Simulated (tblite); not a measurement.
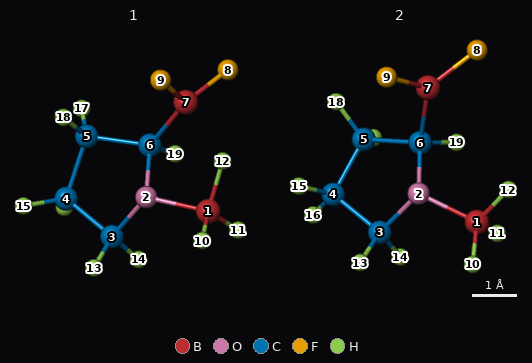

Two geometries of C4H10B2F2O, drawn at one scale. One is the start of a relaxation, the other its converged end. Style: ball-and-stick. Shown at a tilt.

Computed with GFN2-xTB geometry optimisation, gas phase in tblite 0.8.0. 

Which one is relaxed?

Structure 1 is the relaxed one. The largest move after the best rigid fit is that of H17, 1.05 Å. Largest moves by element: H 1.05 Å, F 0.93 Å, B 0.65 Å, C 0.40 Å, O 0.21 Å. Near-neighbour distances that change, for instance: B7–H12 3.064 → 1.739 Å, B7–F9 1.448 → 1.331 Å, B7–F8 1.441 → 1.331 Å, B1–O2 1.511 → 1.579 Å. Bond angles that change, for instance: B1–O2–C3 109.8° → 124.4°, C5–C6–B7 111.3° → 123.7°, O2–B1–H12 108.8° → 97.7°. Groups turn about C4–C5 by about 40°, C5–C6 by about 35°, O2–C6 by about 35°. The energy falls by 27.2 kcal/mol in 121 geometry steps.

The GFN2-xTB geometry optimisation behind this (19 atoms in its input) needed 0.69 s on one thread of Arm Neoverse V2, with a peak memory of 0.18 GiB. The host was shared with other jobs.
